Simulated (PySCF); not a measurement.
```xyz
13

C    -1.2646    0.9276   -0.8038
C    -1.2697    0.2687    0.5594
Sb    0.5697    0.6926    1.6452
Ge    1.9444   -0.8117    0.0455
H    -1.1710    2.0098   -0.7163
H    -2.1872    0.7123   -1.3424
H    -0.4302    0.5598   -1.4033
H    -1.3644   -0.8114    0.4606
H    -2.1086    0.6290    1.1531
H     0.3406   -0.6567    2.6738
H     3.1127   -1.5648    0.6289
H     2.6177   -0.0650   -1.0843
H     1.2063   -1.8898   -0.7127
```

Geometry: GFN2-xTB.

Method: PBE/pcSseg-1 Ge:x2c-TZVPall-2c Sb:x2c-TZVPall-2c, SCF density, gas phase, X2C (PySCF).

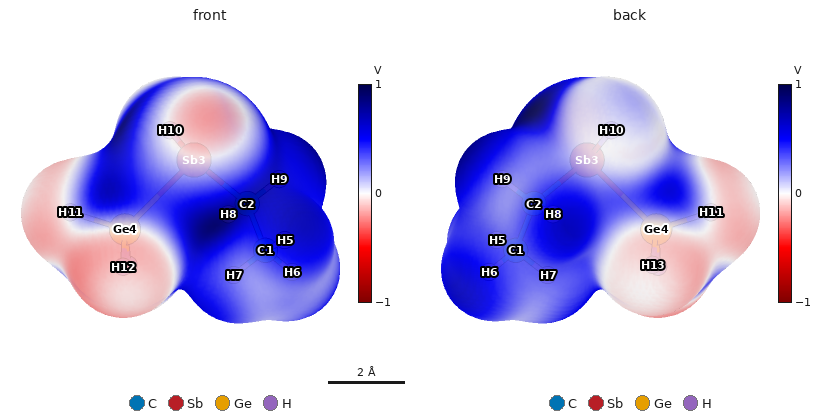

C₂H₉GeSb. The electrostatic potential painted on the density surface at 0.002 e/bohr³, seen from the front and from behind; red is negative and blue positive.

Q: Where is the surface potential most negative and most positive?

A: The most negative region (about −0.2 V) lies over H12, the most positive (about +0.9 V) over Sb3.

The PySCF run behind this (13 atoms in its input) took 2.8 min of wall time on one thread of Arm Neoverse N1, with a peak memory of 0.96 GiB. The host was shared, so the time is rough.
